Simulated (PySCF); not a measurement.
# One shape, several levels: CHF3O (SMILES OC(F)(F)F)

Wanted: a comparison of 6 runs (HF/STO-3G, HF/def2-SVP, B3LYP/6-31G*, BLYP/def2-SVP, TPSS/cc-pVDZ, TPSSh/def2-SVP) of CHF3O. Input form: a Python script.

The results are computed with PySCF 2.14.0.

## 1. The structure to begin with

CHF3O has 6 atoms, charge 0, and is taken as a singlet. SMILES: `OC(F)(F)F`. Geometry: relaxed at PBE0-D4/def2-TZVP.

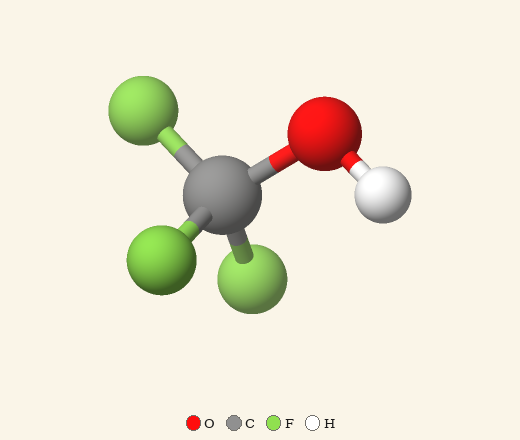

Viewed from a chosen angle; oxygen red, carbon grey, fluorine green, hydrogen white.

## 2. Energy and forces at HF/STO-3G (run 1)

job.py

```python
from pyscf import gto, scf

molecule = gto.M(
    atom='''
O     -0.272600     0.227700     1.031400
C      0.125200    -0.213300    -0.170600
F     -0.888500    -0.292300    -1.043300
F      0.648600    -1.415600    -0.023800
F      1.044300     0.587700    -0.726600
H     -0.657000     1.105900     0.933000
''',
    verbose=3,
    basis='sto-3g',
    charge=0,
    max_memory=1860,
)

myscf = scf.RHF(molecule)
myscf.conv_tol = 1e-10
myscf.kernel()
if not myscf.converged:
    myscf = myscf.newton().run(myscf.mo_coeff, myscf.mo_occ)

etot = myscf.e_tot
print(f'total energy: {etot:.8f} hartree')
grad = myscf.nuc_grad_method().kernel()
myscf.analyze()
```

On the command line:

```
OMP_NUM_THREADS=1 python job.py
```

What it wrote:

```text
converged SCF energy = -405.946059594112
total energy: -405.94605959 hartree
--------------- RHF gradients ---------------
         x                y                z
0 O     0.0132661119     0.0008184587    -0.0833718576
1 C    -0.0038885280    -0.0062636768     0.0410461959
2 F     0.0389043674     0.0025550276     0.0291445143
3 F    -0.0245384601     0.0578690654    -0.0110407656
4 F    -0.0337477919    -0.0305250861     0.0172220421
5 H     0.0100043007    -0.0244537888     0.0069998709
----------------------------------------------
**** MO energy ****
MO #1   energy= -25.9891270064727  occ= 2
MO #2   energy= -25.9722673214954  occ= 2
MO #3   energy= -25.9721025905881  occ= 2
MO #4   energy= -20.3226860395664  occ= 2
MO #5   energy= -11.3403031659482  occ= 2
MO #6   energy= -1.64119807360185  occ= 2
MO #7   energy= -1.52951302272086  occ= 2
MO #8   energy= -1.52020819237362  occ= 2
MO #9   energy= -1.36511656056503  occ= 2
MO #10  energy= -0.839463753118952 occ= 2
MO #11  energy= -0.735856534009052 occ= 2
MO #12  energy= -0.701210705536747 occ= 2
MO #13  energy= -0.694501447034935 occ= 2
MO #14  energy= -0.556084895627425 occ= 2
MO #15  energy= -0.532574661036142 occ= 2
MO #16  energy= -0.513881757352205 occ= 2
MO #17  energy= -0.491642260816967 occ= 2
MO #18  energy= -0.479165370994574 occ= 2
MO #19  energy= -0.476001495008281 occ= 2
MO #20  energy= -0.448752039701148 occ= 2
MO #21  energy= -0.432653123922561 occ= 2
MO #22  energy= 0.545941856247597  occ= 0
MO #23  energy= 0.606342254860308  occ= 0
MO #24  energy= 0.622599975848248  occ= 0
MO #25  energy= 0.653366059531924  occ= 0
MO #26  energy= 0.745302124826766  occ= 0
 ** Mulliken atomic charges  **
charge of    0O =     -0.23113
charge of    1C =      0.43896
charge of    2F =     -0.13382
charge of    3F =     -0.10945
charge of    4F =     -0.13382
charge of    5H =      0.16927
Dipole moment(X, Y, Z, Debye): -0.65152,  1.40004,  0.07901
```

Wall time 3.6 s (1 thread of Intel Xeon at 2.50GHz (Skylake/Cascade Lake), shared host); peak memory 0.12 GiB.

## 3. Energy and forces at HF/def2-SVP (run 2)

job.py

```python
# OC(F)(F)F
from pyscf import gto, scf

mol = gto.M(
    atom='''
O     -0.515139     0.430291     1.949064
C      0.236594    -0.403079    -0.322387
F     -1.679022    -0.552367    -1.971551
F      1.225676    -2.675096    -0.044975
F      1.973441     1.110592    -1.373075
H     -1.241550     2.089848     1.763114
''',
    verbose=4,
    unit='bohr',
    max_memory=1860,
    basis='def2-svp',
)

mf = scf.RHF(mol)
mf.conv_tol = 1e-10
mf.kernel()
if not mf.converged:
    mf = mf.newton().run(mf.mo_coeff, mf.mo_occ)

e_tot = mf.e_tot
print('Final energy', e_tot)
grad = mf.nuc_grad_method().kernel()
dip = mf.dip_moment()
pop, q = mf.mulliken_pop()
```

On the command line:

```
OMP_NUM_THREADS=1 python job.py
```

What it wrote:

```text
PySCF version 2.14.0

[... 60 lines left out ...]
converged SCF energy = -411.324888295497
Final energy -411.3248882954972
[... 12 lines left out ...]
Dipole moment(X, Y, Z, Debye): -0.96957,  1.91108,  0.59816
[... 82 lines left out ...]
charge of    5H =      0.22797
```

Wall time 9.4 s (1 thread of Intel Xeon at 2.50GHz (Skylake/Cascade Lake), shared host); peak memory 0.15 GiB.

## 4. Energy and forces at B3LYP/6-31G(d) (spherical functions) (run 3)

job.py

```python
# OC(F)(F)F
from pyscf import gto, dft

molecule = gto.M(
    atom='''
O     -0.515139     0.430291     1.949064
C      0.236594    -0.403079    -0.322387
F     -1.679022    -0.552367    -1.971551
F      1.225676    -2.675096    -0.044975
F      1.973441     1.110592    -1.373075
H     -1.241550     2.089848     1.763114
''',
    max_memory=1860,
    basis='6-31g*',
    verbose=3,
    charge=0,
    unit='bohr',
)

ks = dft.RKS(molecule, xc='b3lyp')
ks.grids.level = 5
ks.conv_tol = 1e-10
ks.kernel()
if not ks.converged:
    ks = ks.newton().run(ks.mo_coeff, ks.mo_occ)

e_tot = ks.e_tot
print('Final energy', e_tot)
grad = ks.nuc_grad_method().kernel()
ks.analyze()
```

On the command line:

```
OMP_NUM_THREADS=1 python job.py
```

What it wrote:

```text
converged SCF energy = -413.452364193681
[... 17 lines left out ...]
MO #7   energy= -1.23406582251601  occ= 2
[... 12 lines left out ...]
MO #20  energy= -0.40390487696031  occ= 2
[... 12 lines left out ...]
MO #33  energy= 0.896749638887943  occ= 0
[... 12 lines left out ...]
MO #46  energy= 1.5203027113679    occ= 0
[... 12 lines left out ...]
MO #59  energy= 2.03421659852075   occ= 0
[... 12 lines left out ...]
MO #72  energy= 3.06046208367384   occ= 0
[... 7 lines left out ...]
Dipole moment(X, Y, Z, Debye): -0.85192,  1.71664,  0.42105
```

It took 43 s on 1 thread of Intel Xeon at 2.50GHz (Skylake/Cascade Lake), shared host; peak memory 0.71 GiB.

Runs 4 to 5 aren't shown in full; the table further down has their settings and results.

## 5. Energy and forces at TPSSh/def2-SVP (run 6)

job.py

```python
# OC(F)(F)F
import pyscf.grad
from pyscf import gto, dft

molecule = gto.M(
    atom=[
    ('O', (-0.272600, 0.227700, 1.031400)),
    ('C', (0.125200, -0.213300, -0.170600)),
    ('F', (-0.888500, -0.292300, -1.043300)),
    ('F', (0.648600, -1.415600, -0.023800)),
    ('F', (1.044300, 0.587700, -0.726600)),
    ('H', (-0.657000, 1.105900, 0.933000)),
],
    basis='def2-svp',
    charge=0,
    verbose=3,
    max_memory=1860,
)

ks = dft.RKS(molecule)
ks.xc = 'tpssh'
ks.conv_tol = 1e-10
ks.grids.level = 5
ks.kernel()
if not ks.converged:
    ks = ks.newton().run(ks.mo_coeff, ks.mo_occ)

etot = ks.e_tot
print('E = %.10f Eh' % etot)
grad = ks.Gradients().kernel()
ks.analyze()
```

On the command line:

```
OMP_NUM_THREADS=1 python job.py
```

What it wrote:

```text
converged SCF energy = -413.14648643424
[... 20 lines left out ...]
MO #10  energy= -0.68188751142962  occ= 2
[... 12 lines left out ...]
MO #23  energy= 0.171992097748088  occ= 0
[... 12 lines left out ...]
MO #36  energy= 1.07032754821315   occ= 0
[... 12 lines left out ...]
MO #49  energy= 1.74297437400284   occ= 0
[... 12 lines left out ...]
MO #62  energy= 3.02677796393467   occ= 0
[... 12 lines left out ...]
MO #75  energy= 3.87827911560964   occ= 0
[... 7 lines left out ...]
Dipole moment(X, Y, Z, Debye): -0.88091,  1.73660,  0.54261
```

It took 57 s on 1 thread of Intel Xeon at 2.50GHz (Skylake/Cascade Lake), shared host; peak memory 0.77 GiB.

## 6. All runs side by side

```tsv
run	level	integration grid	energy (Eh)	dipole moment (D)	HOMO energy (eV)	LUMO energy (eV)	wall time
1	HF/STO-3G	–	-405.946060	1.55	-11.77	14.86	3.6 s
2	HF/def2-SVP	–	-411.324888	2.22	-15.70	4.46	9.4 s
3	B3LYP/6-31G* (spherical functions)	5	-413.452364	1.96	-9.71	1.51	43 s
4	BLYP/def2-SVP	5	-413.108532	1.95	-8.08	0.33	39 s
5	TPSS/cc-pVDZ	5	-413.527640	1.92	-8.21	0.73	61 s
6	TPSSh/def2-SVP	5	-413.146486	2.02	-9.25	1.04	57 s
```

## 7. Summary of results

| quantity | value |
| --- | --- |
| run 6: total energy | -413.14649 Eh |
| run 6: dipole moment | 2.02 D |
| run 6: HOMO energy | -9.25 eV |
| run 6: LUMO energy | 1.04 eV |
| run 6: HOMO–LUMO gap | 10.29 eV |
| run 6: largest force on an atom | 0.435 eV/Å |

The dipole moment (its size) runs from 1.55 D (HF/STO-3G) to 2.22 D (HF/def2-SVP). The HOMO–LUMO gap runs from 8.40 eV (BLYP/def2-SVP) to 26.63 eV (HF/STO-3G). The two ends differ in method and basis. Totals of different functionals can't be ranked against each other. In run 1 the basis is minimal, so the values are rough. All runs together took 3.6 min, the longest 61 s.
